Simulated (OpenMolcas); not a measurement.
**C3H6O2 (propionic acid): MP2/def2-SV(P)**

Aim: the energy change on altering one bond length of C3H6O2 (propionic acid) at MP2/def2-SV(P), from 2 runs. 

Program for the calculation: OpenMolcas 26.06.

## (1) The molecule

C3H6O2 has 11 atoms, charge 0, and is taken as a singlet. SMILES: `CCC(=O)O`. Geometry: relaxed at GFN2-xTB. This is one conformer, not always the lowest.

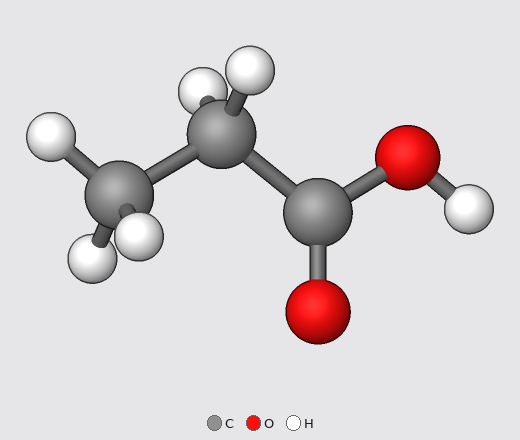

Viewed from a chosen angle; carbon grey, oxygen red, hydrogen white.

## (2) Energy and forces at MP2/def2-SV(P)

File mol.xyz:

```xyz
11

C     -0.784460     1.130890     0.550180
C      0.348940     0.117770     0.485910
C      0.225970    -0.792170    -0.709560
O     -0.638220    -0.759470    -1.540930
O      1.229310    -1.683930    -0.750910
H     -1.741980     0.621630     0.619240
H     -0.793990     1.742950    -0.348060
H     -0.665230     1.777020     1.415980
H      1.318680     0.616590     0.423750
H      0.365480    -0.510430     1.379360
H      1.135500    -2.260860    -1.524970
```

File job.input:

```
&GATEWAY
 BasLib = $CurrDir
 Coord = mol.xyz
 Basis = def2-SVP
 Group = NoSym

&SEWARD

&SCF
 PrOrbitals = 1 1

&MBPT2
 Frozen = 5
 Grdt

&ALASKA
```

The basis set def2-SV(P) is read from a file made from the Basis Set Exchange's data (not shown).

Run with:

```console
export MOLCAS_MEM=1860
pymolcas job.input > job.log
```

Log:

```text
--- Start Module: gateway ---
[...]
--- Stop Module: gateway /rc=_RC_ALL_IS_WELL_ ---
[...]
      Basis functions           82
[...]
       Convergence after  12 Iterations
[...]
::    Total SCF energy                               -266.6229949887
[...]
      Total spin, S                                     0.0000000000
[...]
      Total electronic charge=   40.000000
      Total            charge=   -0.000000
[...]
--- Start Module: mbpt2 ---
[...]
WARNING!
Default frozen orbitals as non valence orbitals is overwritten by user input.
Default values:   5
[...]
       Reference weight ( Cref**2 )         =        0.81921
::    Total MBPT2 energy                             -267.3602001434
[...]
      Dipole Moment (debye):
      Origin of the operator (angstrom)=    0.0885   -0.4268   -0.4155
                   X=  1.0880E+00               Y= -2.7893E-01               Z=  7.6506E-01           Total=  1.3590E+00
      Quadrupole Moment (debye*angstrom):
[...]
      Total MBPT2 calculations                           3.09      3.80
--- Stop Module: mbpt2 /rc=_RC_ALL_IS_WELL_ ---
[...]
--- Start Module: alaska ---
[...]
 *              Molecular gradients               *
 **************************************************
  Irreducible representation: a
 ------------------------------------------------------------------------------------------
                              X                       Y                       Z
 ------------------------------------------------------------------------------------------
  C1               -7.94105998477601E-03    7.46532184162341E-03    1.29658798608334E-03
  C2                9.24064508873501E-03   -2.30129044236405E-03    6.31428365222941E-03
  C3               -7.68550483335151E-03    1.76862727300642E-03   -5.58698012798509E-03
  O4                1.56181459444440E-02   -2.87294666337368E-03    1.22944215446559E-02
  O5               -1.40565644652835E-02    9.70550150633187E-04   -1.30407552948111E-02
  H6                9.84229525108571E-03    3.95355303870271E-03   -6.09669635608157E-04
  H7                1.02233425237164E-03   -6.36584284987807E-03    8.17772572110131E-03
  H8               -7.77202669935098E-04   -6.79810242518331E-03   -8.73342573219915E-03
[...]
--- Stop Module: alaska /rc=_RC_ALL_IS_WELL_ ---
[...]
```

Run time: 11 s. Hardware: 1 thread of Arm Neoverse V2, shared host; peak memory 0.45 GiB.

## (3) The distorted shape

File mol.xyz:

```xyz
11

C     -1.269309     0.881491     0.581259
C     -0.135909    -0.131629     0.516989
C     -0.258879    -1.041569    -0.678481
O     -1.123069    -1.008869    -1.509851
O      0.744461    -1.933329    -0.719831
H     -2.226829     0.372231     0.650319
H     -1.278839     1.493551    -0.316981
H     -1.150079     1.527621     1.447059
H      1.318680     0.616590     0.423750
H     -0.119369    -0.759829     1.410439
H      0.650651    -2.510259    -1.493891
```

File job.input:

```
* C3H6O2 MP2

&GATEWAY
  BASLIB = $CurrDir
  COORD = mol.xyz
  BASIS = def2-SVP
  GROUP = NoSym

&SEWARD

&SCF
  PRORBITALS = 1 1

&MBPT2
  FROZEN = 5
  GRDT

&ALASKA
```

The basis set def2-SV(P) is read from a file made from the Basis Set Exchange's data (not shown).

Run with:

```console
export MOLCAS_MEM=1860
pymolcas job.input > job.log
```

Log:

```text
--- Start Module: gateway ---
[...]
--- Stop Module: gateway /rc=_RC_ALL_IS_WELL_ ---
[...]
      Basis functions           82
[...]
       Convergence after  12 Iterations
[...]
::    Total SCF energy                               -266.5410901947
[...]
      Total spin, S                                     0.0000000000
[...]
      Total electronic charge=   40.000000
      Total            charge=   -0.000000
[...]
--- Start Module: mbpt2 ---
[...]
WARNING!
Default frozen orbitals as non valence orbitals is overwritten by user input.
Default values:   5
[...]
       Reference weight ( Cref**2 )         =        0.81081
::    Total MBPT2 energy                             -267.2876527526
[...]
      Dipole Moment (debye):
      Origin of the operator (angstrom)=   -0.3897   -0.6728   -0.3848
                   X=  7.4124E-01               Y= -3.5999E-01               Z=  7.4286E-01           Total=  1.1095E+00
      Quadrupole Moment (debye*angstrom):
[...]
      Total MBPT2 calculations                           3.18      3.94
--- Stop Module: mbpt2 /rc=_RC_ALL_IS_WELL_ ---
[...]
--- Start Module: alaska ---
[...]
 *              Molecular gradients               *
 **************************************************
  Irreducible representation: a
 ------------------------------------------------------------------------------------------
                              X                       Y                       Z
 ------------------------------------------------------------------------------------------
  C1               -1.77530826054997E-02    3.35726243955037E-03    2.11609496516685E-03
  C2               -5.20078974754576E-02   -3.84618531418854E-02    1.22128407773507E-02
  C3               -2.04590053937554E-02   -1.73679427139550E-03   -4.77490654999890E-03
  O4                1.77312630499937E-02   -4.10883639932857E-03    1.13527264745024E-02
  O5               -1.24605205577666E-02    1.62499411255013E-03   -1.30756729303130E-02
  H6                9.54895185545279E-03    6.54580006903815E-03   -7.40079138312977E-04
  H7                1.52051612060847E-03   -6.37231518827219E-03    7.98566304863213E-03
  H8               -4.50850047183718E-04   -6.75322003551893E-03   -8.57475209739489E-03
[...]
--- Stop Module: alaska /rc=_RC_ALL_IS_WELL_ ---
[...]
```

Run time: 11 s. Hardware: 1 thread of Arm Neoverse V2, shared host; peak memory 0.45 GiB.

## (4) Results

Level: MP2/def2-SV(P), 5 core orbitals frozen.

| quantity | value |
| --- | --- |
| first shape: total energy | -267.36020 Eh |
| first shape: dipole moment (mean-field density) | 1.72 D |
| first shape: HOMO energy (Hartree–Fock orbitals) | -12.34 eV |
| first shape: LUMO energy (Hartree–Fock orbitals) | 4.76 eV |
| first shape: HOMO–LUMO gap (Hartree–Fock orbitals) | 17.10 eV |
| first shape: correlation energy (5 core orbitals frozen) | -737.2 mEh |
| first shape: largest force on an atom | 1.033 eV/Å |
| distorted shape: total energy | -267.28765 Eh |
| distorted shape: dipole moment (mean-field density) | 1.39 D |
| distorted shape: HOMO energy (Hartree–Fock orbitals) | -11.68 eV |
| distorted shape: LUMO energy (Hartree–Fock orbitals) | 2.74 eV |
| distorted shape: HOMO–LUMO gap (Hartree–Fock orbitals) | 14.42 eV |
| distorted shape: correlation energy (5 core orbitals frozen) | -746.6 mEh |
| distorted shape: largest force on an atom | 4.631 eV/Å |
| energy change with the C2–H9 bond stretched from 1.092 to 1.638 Å | 1.974 eV |

**Reading.** With the C2–H9 bond stretched from 1.092 to 1.638 Å the energy rises by 1.97 eV (46 kcal/mol). The first shape isn't relaxed at this level, so the change isn't measured from a minimum. The largest force (first shape) is 1.03 eV/Å: the shape isn't a stationary point for this species at this level. Mulliken charges (first shape) of the mean-field density run from -0.53 on O5 to +0.46 on C3; they depend strongly on the basis.
